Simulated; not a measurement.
CH4AlFO (SMILES [CH3][Al]([OH])[F])

The calculation's input:

```
crystal:
  periodic: [false, false, false]
  atoms:
    - symbol: C
      position_ang: [-0.972746, -0.573456, 1.698022]
    - symbol: Al
      position_ang: [-1.381187, 1.296271, 1.435039]
    - symbol: F
      position_ang: [-0.222549, 2.477196, 1.710949]
    - symbol: O
      position_ang: [-2.922970, 1.798556, 0.917831]
    - symbol: H
      position_ang: [-0.138292, -0.887511, 1.057054]
    - symbol: H
      position_ang: [-1.838223, -1.206947, 1.470388]
    - symbol: H
      position_ang: [-0.668088, -0.767081, 2.735097]
    - symbol: H
      position_ang: [-3.197051, 2.706670, 0.766804]
basis:
  gaussian:
    orbitals: def2-TZVPD
hamiltonian:
  xc: {name: PBE0}
output:
  forces: true
  orbitals: {seedname: orbitals}
```

Run with:

```sh
dft run input.yaml --threads 2 --pin off --max-ram 4350MiB --events-out events.jsonl --progress --plain --runs-dir runs
```

Geometry: PBE0-D3(BJ)/pcseg-1.

Theory: isolated molecule in a Gaussian basis; Kohn-Sham density functional theory, functional PBE0.

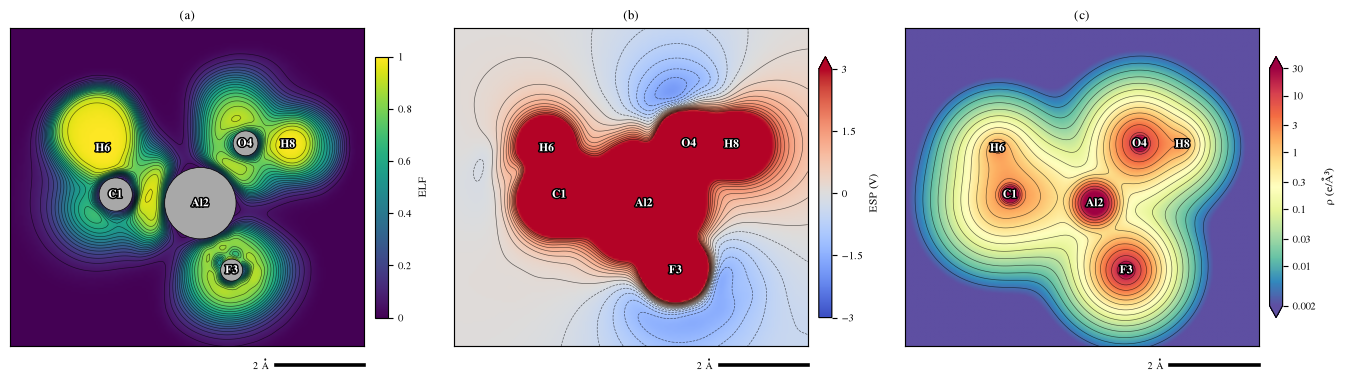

Figure 1. (a) ELF; (b) electrostatic potential; (c) total electron density on the plane of atoms F3, Al2 and O4. Grey discs cover the atomic cores in the ELF map.

Read the bonding off the picture.

Answer.
- Atoms in the plane: C, Al, F, O and H.
- Al–F (1.68 Å): ρ is about 0.86 e/Å³ halfway; the ELF peaks at about 0.85 in the valence shell of F, 0.6 Å from its nucleus, and is about 0.40 at the midpoint.
- Al–O (1.70 Å): ρ at the midpoint is about 0.89 e/Å³; the ELF peaks at about 0.90 in the valence shell of O, 0.6 Å from its nucleus, and is about 0.40 at the midpoint.
- C–Al (1.93 Å): the density is about 0.75 e/Å³ at the midpoint; the ELF peaks at about 0.95 between the atoms: a shared but strongly polarised pair.
- O–H (0.96 Å): ρ at the midpoint is about 3.7 e/Å³; the ELF climbs to about 1 towards the hydrogen, as it does in any bond to H: a covalent bond by its length.
- C–H (1.10 Å): ρ is about 1.9 e/Å³ halfway; the ELF climbs to about 1 towards the hydrogen; a covalent bond by its length.
- The ELF also peaks beside F3 and O4, away from the bonds: lone-pair regions.
- In this plane, outside the dense part of the molecule, the potential is most negative (−1.8 V) near O4.

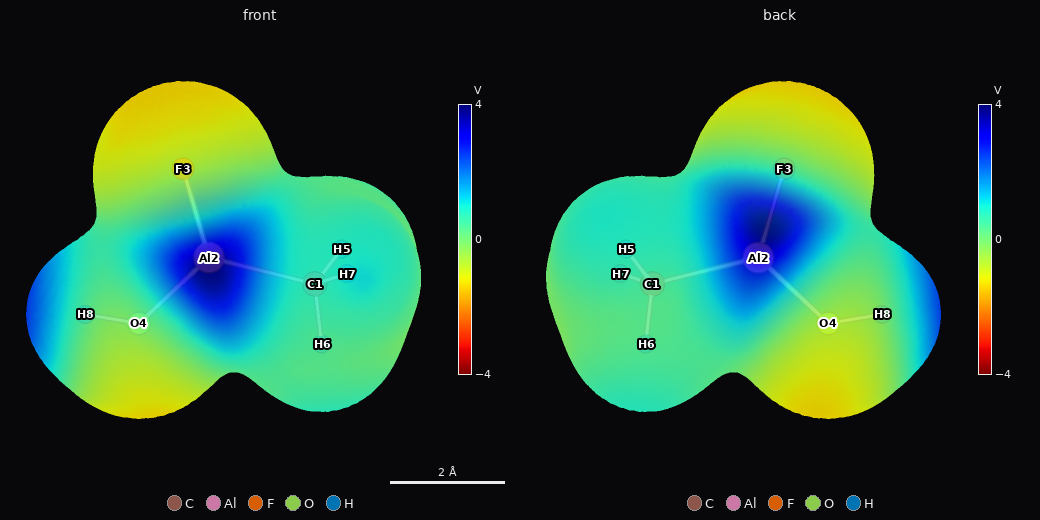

Figure 2. The electrostatic potential painted on the density surface at 0.002 e/bohr³, seen from the front and from behind; red is negative and blue positive.

Where is the surface potential most negative and most positive?

Answer. The most negative region (about −1.4 V) lies over F3 and O4, the most positive (about +3.9 V) over Al2.

How polar is the molecule by this calculation?

Answer. Its dipole moment is 0.83 D.

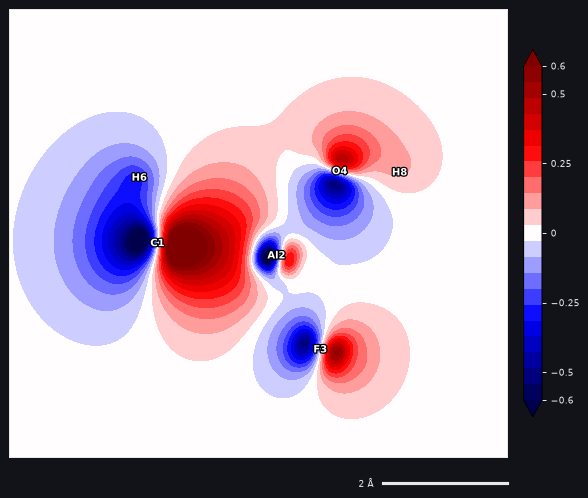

Figure 3. The HOMO on the plane of atoms C1, Al2 and F3 (values in Å⁻³ᐟ²; the overall sign is arbitrary).

Where does this orbital lie, and at what energy?

Answer. By Hirshfeld shares it lies mainly on C1 (about 50 %), Al2 (about 20 %) and O4 (about 5 %). Its energy is −9.02 eV.

The run behind this (8 atoms in its input) took 4.2 s of wall time on 2 threads of Arm Neoverse V1. The host was shared, so the time is rough. The program was a development build.
